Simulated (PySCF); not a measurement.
C3H15NSSi3

```
atom    x (Å)    y (Å)    z (Å)
   C  -1.1885   1.8391  -0.0294
   C  -0.5331   0.4626   0.1017
   C   0.2025   0.4027   1.4431
  Si  -1.8640  -0.9163   0.0834
   N  -2.7170  -0.7786  -1.4060
  Si   0.7032   0.2608  -1.3317
   S   1.7978  -1.5932  -1.2328
  Si   3.5204  -1.1875  -0.0317
   H  -1.6848   1.9478  -0.9912
   H  -1.9270   1.9932   0.7573
   H  -0.4444   2.6320   0.0511
   H   0.9857   1.1607   1.5007
   H  -0.4890   0.5757   2.2678
   H   0.6599  -0.5737   1.5918
   H  -2.6843  -0.7304   1.2980
   H  -1.2800  -2.2529   0.0850
   H  -3.3592  -1.5140  -1.6499
   H  -3.1086   0.1112  -1.6688
   H   0.0681   0.2003  -2.6407
   H   1.6963   1.3408  -1.2917
   H   4.0388   0.1293  -0.3846
   H   4.4395  -2.2562  -0.3832
   H   3.1629  -1.2266   1.3825
```

Geometry: GFN2-xTB.

Theory: PBE0/pcSseg-1, SCF density, gas phase, non-relativistic in PySCF.

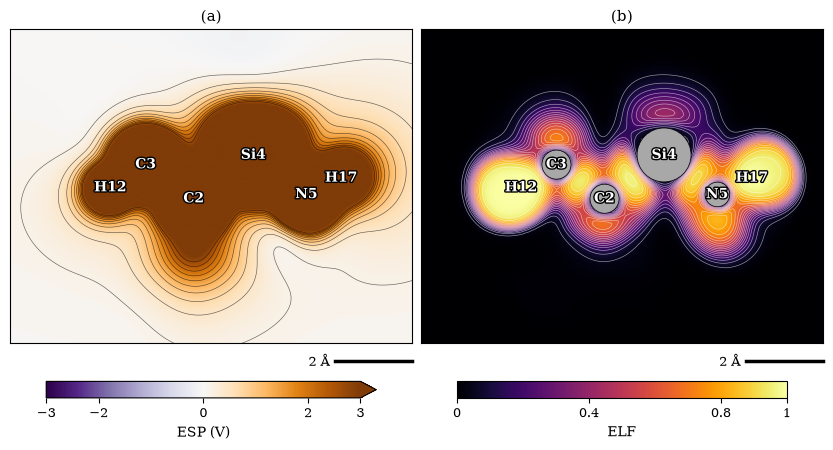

Figure 1. (a) electrostatic potential; (b) electron localisation function on the plane of atoms C2, Si4 and N5. Grey discs cover the atomic cores in the ELF map.

**Interpret the plot.**

- The section cuts through C, Si, N and H sites.
- C–C (1.53 Å): the ELF peaks at about 0.95 between the atoms, as expected for a covalent bond.
- Si–N (1.72 Å): the ELF peaks at about 0.90 between the atoms (a shared but strongly polarised pair).
- C–Si (1.92 Å): the ELF peaks at about 0.95 between the atoms: localised, covalent bonding.
- N–H (1.01 Å): the ELF climbs to about 1 towards the hydrogen, as it does in any bond to H; an ordinary covalent bond to hydrogen.
- C–H (1.09 Å): the ELF climbs to about 1 towards the hydrogen (a covalent bond by its length).
- The potential has no marked negative region in this plane.

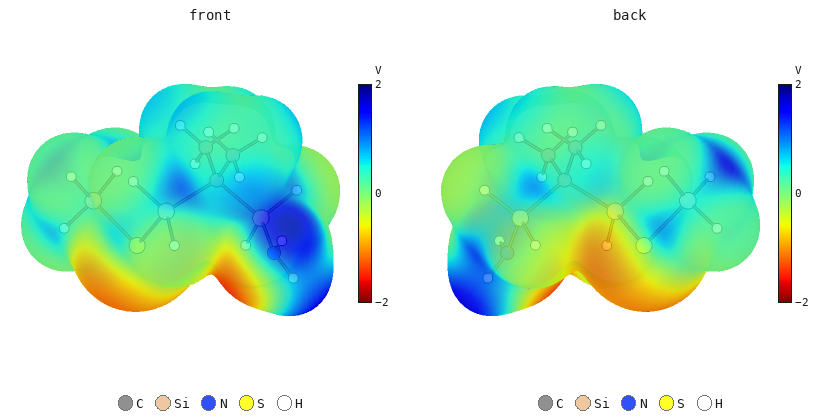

Figure 2. The molecular electrostatic potential painted on the density surface at 0.002 e/bohr³, seen from the front and from behind; the colour scale runs from red (negative) to blue (positive).

**Describe the electrostatic potential map.**

The most negative region (about −1.3 V, or −30 kcal/mol for a unit charge) lies over N5, the most positive (about +1.6 V, or +37 kcal/mol for a unit charge) over H17 and H18. N5 is a likely acceptor of a hydrogen bond.

**What dipole moment does the calculation give?**

Its dipole moment is 2.38 D.

Time and hardware: the PBE0/pcSseg-1 NMR shielding run behind this (23 atoms in its input) took 1.9 min on one thread of Arm Neoverse N1, with a peak memory of 1.1 GiB. The host was shared with other jobs.
